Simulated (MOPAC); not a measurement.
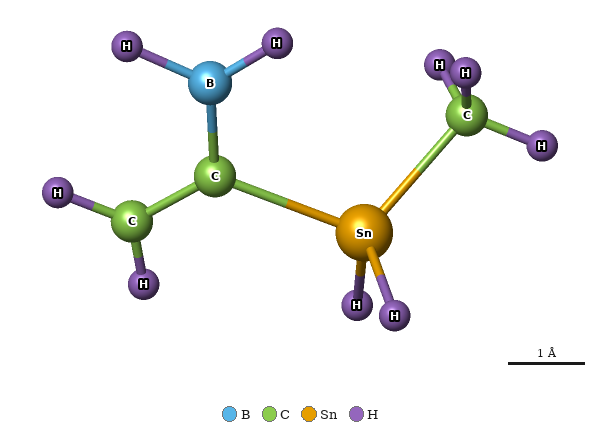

**Figure 1.** The structure (ball-and-stick view, seen at a tilt). Sticks mark near contacts. Bond lengths as drawn: B–C 1.56 Å, B–H 1.13 to 1.23 Å, C–C 1.37 Å, C–H 1.04 to 1.10 Å, C–Sn 2.08 to 2.15 Å and H–Sn 1.76 to 1.78 Å.

**Energy and gradient calculation, with input and output: C3H9BSn**

The run: energy and gradient calculation of C3H9BSn. Method and program: PM7, closed shell, dispersion built in (MOPAC 23.2.5).

The geometry: force field.

### Input (job.mop)
```
PM7 1SCF DISP GRADIENTS BONDS AUX(PRECISION=9) THREADS=1
C3H9BSn, PM7

B -0.116900 1 1.795000 1 0.730300 1
C -0.952100 1 0.530300 1 0.349600 1
C -2.314200 1 0.526200 1 0.260200 1
Sn 0.212700 1 -1.254700 1 0.047100 1
C 1.985000 1 -0.829500 1 -0.964500 1
H 1.012500 1 1.835200 1 0.801600 1
H -0.715600 1 2.855200 1 0.916200 1
H -2.770200 1 -0.376700 1 0.031500 1
H -2.858900 1 1.443800 1 0.485000 1
H -0.806400 1 -2.356700 1 -0.912000 1
H 0.465400 1 -2.006700 1 1.620900 1
H 2.556100 1 -1.756700 1 -1.118400 1
H 2.547200 1 -0.126800 1 -0.324600 1
H 1.742400 1 -0.307100 1 -1.894100 1
```

Machine: 1 thread of Arm Neoverse N1, 98 GiB of memory available, shared host.

Run as:
```bash
mopac job.mop
```

### Log
```
MOPAC v23.2.5
PM7 CALCULATION RESULTS

 *  PM7        - The PM7 Hamiltonian to be used
 *  1SCF       - DO 1 SCF AND THEN STOP
 *  THREADS=1  - MULTI-THREADING NOT USED
 *  AUX        - OUTPUT AUXILIARY INFORMATION
 *  GRADIENTS  - ALL GRADIENTS TO BE PRINTED
 *  DISP       - PRINT DISPERSION AND HYDROGEN BOND ENERGIES
 *  BONDS      - FINAL BOND-ORDER MATRIX TO BE PRINTED
PM7 1SCF DISP GRADIENTS BONDS AUX(PRECISION=9) THREADS=1
 C3H9BSn, PM7

   ATOM   CHEMICAL          X               Y               Z
  NUMBER   SYMBOL      (ANGSTROMS)     (ANGSTROMS)     (ANGSTROMS)

     1       B         -0.11690000  *   1.79500000  *   0.73030000  *
     2       C         -0.95210000  *   0.53030000  *   0.34960000  *
     3       C         -2.31420000  *   0.52620000  *   0.26020000  *
     4      Sn          0.21270000  *  -1.25470000  *   0.04710000  *
     5       C          1.98500000  *  -0.82950000  *  -0.96450000  *
     6       H          1.01250000  *   1.83520000  *   0.80160000  *
     7       H         -0.71560000  *   2.85520000  *   0.91620000  *
     8       H         -2.77020000  *  -0.37670000  *   0.03150000  *
     9       H         -2.85890000  *   1.44380000  *   0.48500000  *
    10       H         -0.80640000  *  -2.35670000  *  -0.91200000  *
    11       H          0.46540000  *  -2.00670000  *   1.62090000  *
    12       H          2.55610000  *  -1.75670000  *  -1.11840000  *
    13       H          2.54720000  *  -0.12680000  *  -0.32460000  *
    14       H          1.74240000  *  -0.30710000  *  -1.89410000  *

          CARTESIAN COORDINATES

    NO.       ATOM           X           Y           Z

     1         B         -0.1169      1.7950      0.7303
     2         C         -0.9521      0.5303      0.3496
     3         C         -2.3142      0.5262      0.2602
     4        Sn          0.2127     -1.2547      0.0471
     5         C          1.9850     -0.8295     -0.9645
     6         H          1.0125      1.8352      0.8016
     7         H         -0.7156      2.8552      0.9162
     8         H         -2.7702     -0.3767      0.0315
     9         H         -2.8589      1.4438      0.4850
    10         H         -0.8064     -2.3567     -0.9120
    11         H          0.4654     -2.0067      1.6209
    12         H          2.5561     -1.7567     -1.1184
    13         H          2.5472     -0.1268     -0.3246
    14         H          1.7424     -0.3071     -1.8941

           Empirical Formula: C3 H9 B Sn  =    14 atoms

      MOLECULAR POINT GROUP   :   C1

      RHF CALCULATION, NO. OF DOUBLY OCCUPIED LEVELS = 14

 ALL CONVERGERS ARE NOW FORCED ON
 SHIFT=10, PULAY ON, CAMP-KING ON
 AND ITERATION COUNTER RESET

 -------------------------------------------------------------------------------
 PM7 1SCF DISP GRADIENTS BONDS AUX(PRECISION=9) THREADS=1
 C3H9BSn, PM7

     1SCF WAS SPECIFIED, SO BFGS WAS NOT USED
     SCF FIELD WAS ACHIEVED

                              PM7 CALCULATION

          FINAL HEAT OF FORMATION =         63.16141 KCAL/MOL =     264.26733 KJ/MOL

          TOTAL ENERGY            =     -14605.23344 KCAL/MOL = ELECTRONIC ENERGY + CORE-CORE REPULSION
          ENERGY OF ATOMS         =      14669.31958 KCAL/MOL
                              SUM =         64.08615 KCAL/MOL
          DISPERSION ENERGY       =         -0.92474 KCAL/MOL
                              SUM =         63.16141 KCAL/MOL = FINAL HEAT OF FORMATION

          TOTAL ENERGY            =       -633.34287 EV
          ELECTRONIC ENERGY       =      -2340.18170 EV
          CORE-CORE REPULSION     =       1706.83884 EV
          COSMO AREA              =        153.01 SQUARE ANGSTROMS
          COSMO VOLUME            =        151.27 CUBIC ANGSTROMS

          GRADIENT NORM           =        138.29021          =       36.95961 PER ATOM
          IONIZATION POTENTIAL    =          9.387026 EV
          HOMO LUMO ENERGIES (EV) =         -9.387 -0.495
          NO. OF FILLED LEVELS    =         14
          MOLECULAR WEIGHT        =        174.6041         POINT GROUP:  C1

          MOLECULAR DIMENSIONS (Angstroms)

            Atom       Atom       Distance
            H    12    H     9     6.49125
            H    10    H     6     4.78232
            H    11    H    14     3.84617

          SCF CALCULATIONS        =          1

          WALL-CLOCK TIME         =      0.379 SECONDS
          COMPUTATION TIME        =      0.376 SECONDS

          LARGEST ATOMIC GRADIENTS

          Atom     Label                     Cartesian Gradients           Cartesian Coordinates       |Gradient|
                                           X          Y          Z        X          Y          Z

             3       C                 -78.986    -29.233    -17.556   -2.31420    0.52620    0.26020     86.033
             4      Sn                  49.959     26.302    -17.662    0.21270   -1.25470    0.04710     59.158
             1       B                  53.662     -9.596      5.201   -0.11690    1.79500    0.73030     54.760
             8       H                  31.721     12.789      6.831   -2.77020   -0.37670    0.03150     34.877
            10       H                 -19.220    -18.477    -14.451   -0.80640   -2.35670   -0.91200     30.325
             7       H                 -15.583     22.616      3.073   -0.71560    2.85520    0.91620     27.637
            11       H                  -0.528    -11.402     20.673    0.46540   -2.00670    1.62090     23.615
             6       H                 -23.177     -2.644     -3.061    1.01250    1.83520    0.80160     23.528
             2       C                  17.608      4.780      0.338   -0.95210    0.53030    0.34960     18.248
             9       H                   8.812     11.597      5.980   -2.85890    1.44380    0.48500     15.745

       FINAL  POINT  AND  DERIVATIVES

   PARAMETER     ATOM    TYPE            VALUE        GRADIENT
      1          1  B    CARTESIAN X    -0.116900     53.661629  KCAL/ANGSTROM
      2          1  B    CARTESIAN Y     1.795000     -9.595535  KCAL/ANGSTROM
      3          1  B    CARTESIAN Z     0.730300      5.200863  KCAL/ANGSTROM
      4          2  C    CARTESIAN X    -0.952100     17.607579  KCAL/ANGSTROM
      5          2  C    CARTESIAN Y     0.530300      4.780496  KCAL/ANGSTROM
      6          2  C    CARTESIAN Z     0.349600      0.337778  KCAL/ANGSTROM
      7          3  C    CARTESIAN X    -2.314200    -78.986200  KCAL/ANGSTROM
      8          3  C    CARTESIAN Y     0.526200    -29.233006  KCAL/ANGSTROM
      9          3  C    CARTESIAN Z     0.260200    -17.556294  KCAL/ANGSTROM
     10          4 Sn    CARTESIAN X     0.212700     49.959288  KCAL/ANGSTROM
     11          4 Sn    CARTESIAN Y    -1.254700     26.302388  KCAL/ANGSTROM
     12          4 Sn    CARTESIAN Z     0.047100    -17.661786  KCAL/ANGSTROM
     13          5  C    CARTESIAN X     1.985000    -10.927960  KCAL/ANGSTROM
     14          5  C    CARTESIAN Y    -0.829500     -6.925192  KCAL/ANGSTROM
     15          5  C    CARTESIAN Z    -0.964500     -4.552523  KCAL/ANGSTROM
     16          6  H    CARTESIAN X     1.012500    -23.177362  KCAL/ANGSTROM
     17          6  H    CARTESIAN Y     1.835200     -2.644135  KCAL/ANGSTROM
     18          6  H    CARTESIAN Z     0.801600     -3.060933  KCAL/ANGSTROM
     19          7  H    CARTESIAN X    -0.715600    -15.583490  KCAL/ANGSTROM
     20          7  H    CARTESIAN Y     2.855200     22.616334  KCAL/ANGSTROM
     21          7  H    CARTESIAN Z     0.916200      3.072681  KCAL/ANGSTROM
     22          8  H    CARTESIAN X    -2.770200     31.721035  KCAL/ANGSTROM
     23          8  H    CARTESIAN Y    -0.376700     12.788614  KCAL/ANGSTROM
     24          8  H    CARTESIAN Z     0.031500      6.830950  KCAL/ANGSTROM
     25          9  H    CARTESIAN X    -2.858900      8.812080  KCAL/ANGSTROM
     26          9  H    CARTESIAN Y     1.443800     11.596900  KCAL/ANGSTROM
     27          9  H    CARTESIAN Z     0.485000      5.980460  KCAL/ANGSTROM
     28         10  H    CARTESIAN X    -0.806400    -19.220167  KCAL/ANGSTROM
     29         10  H    CARTESIAN Y    -2.356700    -18.477071  KCAL/ANGSTROM
     30         10  H    CARTESIAN Z    -0.912000    -14.450509  KCAL/ANGSTROM
     31         11  H    CARTESIAN X     0.465400     -0.528293  KCAL/ANGSTROM
     32         11  H    CARTESIAN Y    -2.006700    -11.401829  KCAL/ANGSTROM
     33         11  H    CARTESIAN Z     1.620900     20.673302  KCAL/ANGSTROM
     34         12  H    CARTESIAN X     2.556100      0.094668  KCAL/ANGSTROM
     35         12  H    CARTESIAN Y    -1.756700    -12.288529  KCAL/ANGSTROM
     36         12  H    CARTESIAN Z    -1.118400      4.785398  KCAL/ANGSTROM
     37         13  H    CARTESIAN X     2.547200     -4.585499  KCAL/ANGSTROM
     38         13  H    CARTESIAN Y    -0.126800      6.397416  KCAL/ANGSTROM
     39         13  H    CARTESIAN Z    -0.324600      9.609395  KCAL/ANGSTROM
     40         14  H    CARTESIAN X     1.742400     -8.847311  KCAL/ANGSTROM
     41         14  H    CARTESIAN Y    -0.307100      6.083149  KCAL/ANGSTROM
     42         14  H    CARTESIAN Z    -1.894100      0.791218  KCAL/ANGSTROM

   ATOM   CHEMICAL          X               Y               Z
  NUMBER   SYMBOL      (ANGSTROMS)     (ANGSTROMS)     (ANGSTROMS)

     1       B         -0.11690000  *   1.79500000  *   0.73030000  *
     2       C         -0.95210000  *   0.53030000  *   0.34960000  *
     3       C         -2.31420000  *   0.52620000  *   0.26020000  *
     4      Sn          0.21270000  *  -1.25470000  *   0.04710000  *
     5       C          1.98500000  *  -0.82950000  *  -0.96450000  *
     6       H          1.01250000  *   1.83520000  *   0.80160000  *
     7       H         -0.71560000  *   2.85520000  *   0.91620000  *
     8       H         -2.77020000  *  -0.37670000  *   0.03150000  *
     9       H         -2.85890000  *   1.44380000  *   0.48500000  *
    10       H         -0.80640000  *  -2.35670000  *  -0.91200000  *
    11       H          0.46540000  *  -2.00670000  *   1.62090000  *
    12       H          2.55610000  *  -1.75670000  *  -1.11840000  *
    13       H          2.54720000  *  -0.12680000  *  -0.32460000  *
    14       H          1.74240000  *  -0.30710000  *  -1.89410000  *

                             CARTESIAN COORDINATES

   1    B       -0.116900000     1.795000000     0.730300000
   2    C       -0.952100000     0.530300000     0.349600000
   3    C       -2.314200000     0.526200000     0.260200000
   4   Sn        0.212700000    -1.254700000     0.047100000
   5    C        1.985000000    -0.829500000    -0.964500000
   6    H        1.012500000     1.835200000     0.801600000
   7    H       -0.715600000     2.855200000     0.916200000
   8    H       -2.770200000    -0.376700000     0.031500000
   9    H       -2.858900000     1.443800000     0.485000000
  10    H       -0.806400000    -2.356700000    -0.912000000
  11    H        0.465400000    -2.006700000     1.620900000
  12    H        2.556100000    -1.756700000    -1.118400000
  13    H        2.547200000    -0.126800000    -0.324600000
  14    H        1.742400000    -0.307100000    -1.894100000

           Empirical Formula: C3 H9 B Sn  =    14 atoms

      MOLECULAR POINT GROUP   :   C1

                  EIGENVALUES
 -25.68645 -23.20592 -18.44550 -15.79614 -14.63697 -13.75887 -13.58909 -12.60821
 -11.93398 -11.31887 -11.24624 -10.75656  -9.88680  -9.38703  -0.49456   1.77100
   2.28908   3.68841   4.24947   4.85899   5.21414   5.39989   6.15064   6.33034
   6.48960   6.51932   6.87116   6.95506   7.88707

              NET ATOMIC CHARGES AND DIPOLE CONTRIBUTIONS

  ATOM NO.   TYPE          CHARGE      No. of ELECS.   s-Pop       p-Pop
    1          B          -0.014100        3.0141     0.78983     2.22427
    2          C          -0.518030        4.5180     1.15682     3.36121
    3          C          -0.195862        4.1959     1.11152     3.08434
    4         Sn           1.045946        2.9541     0.82735     2.12670
    5          C          -0.871791        4.8718     1.05122     3.82057
    6          H           0.025629        0.9744     0.97437
    7          H           0.042770        0.9572     0.95723
    8          H           0.122358        0.8776     0.87764
    9          H           0.129002        0.8710     0.87100
   10          H          -0.131085        1.1311     1.13108
   11          H          -0.120053        1.1201     1.12005
   12          H           0.160332        0.8397     0.83967
   13          H           0.162545        0.8375     0.83746
   14          H           0.162339        0.8377     0.83766
 DIPOLE           X         Y         Z       TOTAL
 POINT-CHG.    -0.556    -2.331     0.765     2.515
 HYBRID         0.296     1.361    -0.481     1.474
 SUM           -0.260    -0.969     0.285     1.043

          ATOMIC ORBITAL ELECTRON POPULATIONS

     Atom    s        px        py        pz
    1  B   0.78983   1.09173   0.98918   0.14335
    2  C   1.15682   1.08072   1.28302   0.99747
    3  C   1.11152   1.05777   1.09201   0.93457
    4 Sn   0.82735   0.64567   0.67867   0.80236
    5  C   1.05122   1.37212   1.19768   1.25077
    6  H   0.97437
    7  H   0.95723
    8  H   0.87764
    9  H   0.87100
   10  H   1.13108
   11  H   1.12005
   12  H   0.83967
   13  H   0.83746
   14  H   0.83766

          BONDING CONTRIBUTION OF EACH M.O.

  1.9715  2.1523  1.9440  1.9384  2.0128  1.9324  1.9570  1.8987  1.9359  1.8897
  1.9022  1.6536  2.0959  1.7824 -0.5957 -1.5728 -1.9474 -2.0417 -2.0651 -1.6599
 -1.8616 -1.8277 -1.9836 -1.9660 -1.9574 -1.9494 -1.9780 -1.7983 -1.8621

            (VALENCIES)   BOND ORDERS

     1  B     (3.099)     2  C 1.046     7  H 0.976     6  H 0.976     3  C 0.084

     2  C     (3.806)     3  C 1.907     1  B 1.046     4 Sn 0.823

     3  C     (3.960)     2  C 1.907     8  H 0.975     9  H 0.972     1  B 0.084

     4 Sn     (3.629)    11  H 0.967    10  H 0.964     5  C 0.829     2  C 0.823    13  H 0.010

     5  C     (3.717)    12  H 0.958    14  H 0.958    13  H 0.955     4 Sn 0.829

     6  H     (0.999)     1  B 0.976     7  H 0.011

     7  H     (0.998)     1  B 0.976     6  H 0.011

     8  H     (0.985)     3  C 0.975

     9  H     (0.983)     3  C 0.972

    10  H     (0.983)     4 Sn 0.964

    11  H     (0.986)     4 Sn 0.967

    12  H     (0.974)     5  C 0.958

    13  H     (0.974)     5  C 0.955     4 Sn 0.010

    14  H     (0.974)     5  C 0.958

 *                    *
 * JOB ENDED NORMALLY *
 *                    *

 TOTAL JOB TIME:             0.39 SECONDS

 == MOPAC DONE ==
```

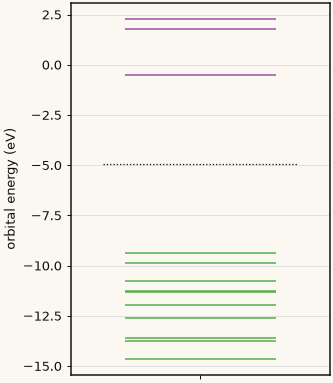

**Figure 2.** Orbital energies near the frontier; the dotted line parts filled from empty levels, and levels within 0.02 eV of each other stand side by side. Highest filled −9.39 eV, lowest empty −0.49 eV, 8.90 eV apart.

### Results in brief

```tsv
quantity	value
outcome	converged
total energy	−23.274921 hartree
dispersion energy	−0.001474 hartree
heat of formation	63.16 kcal/mol
basis functions	29
largest force	3.731 eV/Å
HOMO	−9.39 eV
LUMO	−0.49 eV
dipole moment	1.04 D
peak memory	0.12 GiB
```

### Notes

MOPAC's energies along a path are heats of formation.
